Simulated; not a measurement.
# Band structure of 1T-PbClBr monolayer

1T-PbClBr monolayer, with a = 4.361 Å in the plane. The plot shows bands computed with PBE (a plane-wave cutoff of 420 eV and 18 × 18 × 1 k-points). Zero is the top of the valence band.

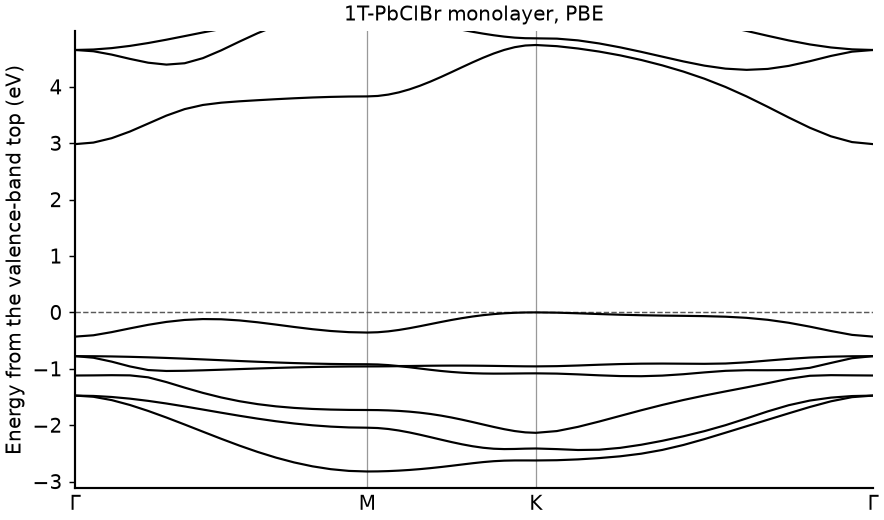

**Where on the path is the highest filled state?** At K.

**Where does the lowest empty state lie?** At Γ.

**Is the gap on this path direct, and how large is it?** Indirect, 2.98 eV; the smallest vertical gap is 3.41 eV.

PBE as a rule gives too small a gap, so the measured one is probably larger. Spin–orbit coupling is left out.

Run time: 39 s on 2 threads of Arm Neoverse N1, shared host (SCF, bands and DOS, PBE-D3(BJ), PbBrCl, 3 atoms, k-mesh 18×18×1, cutoff 420 eV).
